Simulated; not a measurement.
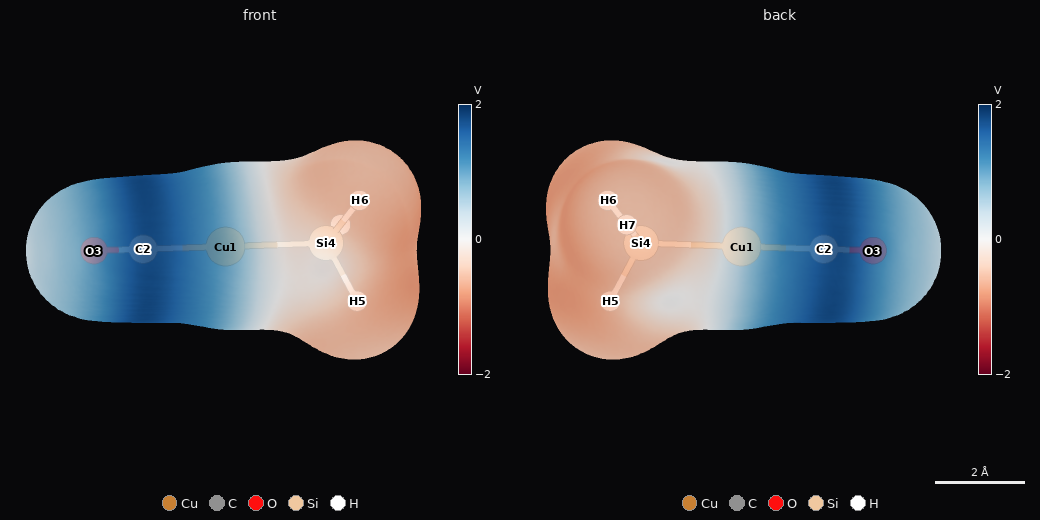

CH3CuOSi. The electrostatic potential painted on the density surface at 0.002 e/bohr³, seen from the front and from behind; red is negative and blue positive.

Geometry: B3LYP-D4/def2-SVP; not at a stationary point (largest force 1.0 eV/Å).

All numbers below come from an electronic-structure code, RKS PBE0-D4/def2-TZVP.

The calculation's input:

```
crystal:
  periodic: [false, false, false]
  atoms:
    - {symbol: Cu, position_ang: [-0.007792, 0.007075, 0.882978]}
    - {symbol: C, position_ang: [-0.034997, -0.015364, 2.777128]}
    - {symbol: O, position_ang: [-0.053996, -0.038865, 3.907666]}
    - {symbol: Si, position_ang: [0.019123, 0.011637, -1.436864]}
    - {symbol: H, position_ang: [1.353672, 0.371454, -2.028654]}
    - {symbol: H, position_ang: [-0.949465, 0.981958, -2.054132]}
    - {symbol: H, position_ang: [-0.326544, -1.317895, -2.048132]}
basis:
  gaussian: {orbitals: def2-TZVP, initial_orbitals: start.molden}
hamiltonian: {xc: pbe0, dispersion: d4}
scf: {omitted_lower_state_checks: [starts]}
output: {forces: true, orbitals: {seedname: orbitals}}
```

Command:

```sh
dft run in.yaml --threads 4 --pin off --events-out ev --progress --plain --max-ram 3916MiB
```

### Describe the electrostatic potential map.

The most negative region (about −0.8 V, or −18 kcal/mol for a unit charge) lies over H5, H6 and H7, the most positive (about +1.8 V, or +42 kcal/mol for a unit charge) over C2.

Run time: a run of the PBE0-D4/def2-TZVP single point behind this (7 atoms in its input) needed 2.7 s of wall time on 4 threads of Arm Neoverse V1. The host was shared with other jobs. The program was a development build.
